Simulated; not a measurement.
CMgSeZn

Input

```
crystal:
  periodic: [false, false, false]
  atoms:
    - symbol: C
      position_ang: [0.098822, -1.464826, 0.073541]
    - symbol: Mg
      position_ang: [1.134113, 0.159081, 1.330286]
    - symbol: Se
      position_ang: [-1.355988, -0.821518, -0.616968]
    - symbol: Zn
      position_ang: [-1.013597, 1.783951, 0.558080]
basis:
  gaussian:
    orbitals: def2-TZVPD
hamiltonian:
  xc: {name: PBE0}
output: {forces: true, orbitals: {seedname: orbitals}}
```

Launched as:

```sh
dft run input.yaml --threads 2 --pin off --max-ram 4350MiB --events-out events.jsonl --progress --plain --runs-dir runs
```

Geometry: B3LYP-D3(BJ)/def2-SVP.

These are results of an electronic-structure code, isolated molecule in a Gaussian basis; Kohn-Sham density functional theory, functional PBE0, not measurements.

Predict the electron density and electron localisation function between the atoms.

C–Se (1.73 Å): ρ is about 1.4 e/Å³ halfway; the ELF peaks at about 0.85 between the atoms: a covalent bond.
C–Mg (2.30 Å): the density is about 0.3 e/Å³ at the midpoint; the ELF peaks at about 0.90 in the valence shell of C, 0.8 Å from its nucleus, and is about 0.70 at the midpoint.
Zn–Se (2.88 Å): ρ at the midpoint is about 0.22 e/Å³; the ELF peaks at about 0.75 in the valence shell of Se, 1.0 Å from its nucleus, and is about 0.40 at the midpoint.

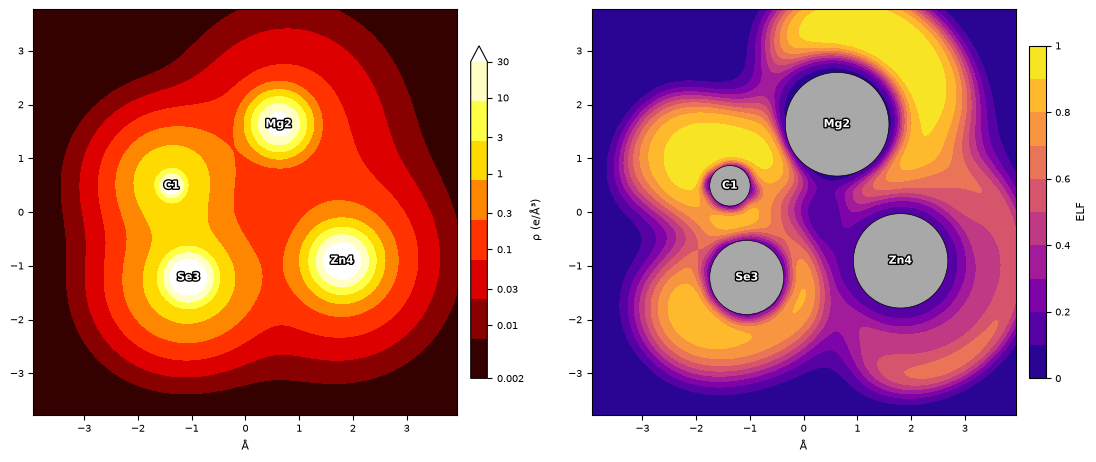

Computed electron density and electron localisation function on the molecular plane, in this order. Grey discs cover the atomic cores in the ELF map. 

Cost: the run behind this (4 atoms in its input) took 7.5 s of wall time on 2 threads of Arm Neoverse V2. The host was shared with other jobs. The program was a development build.
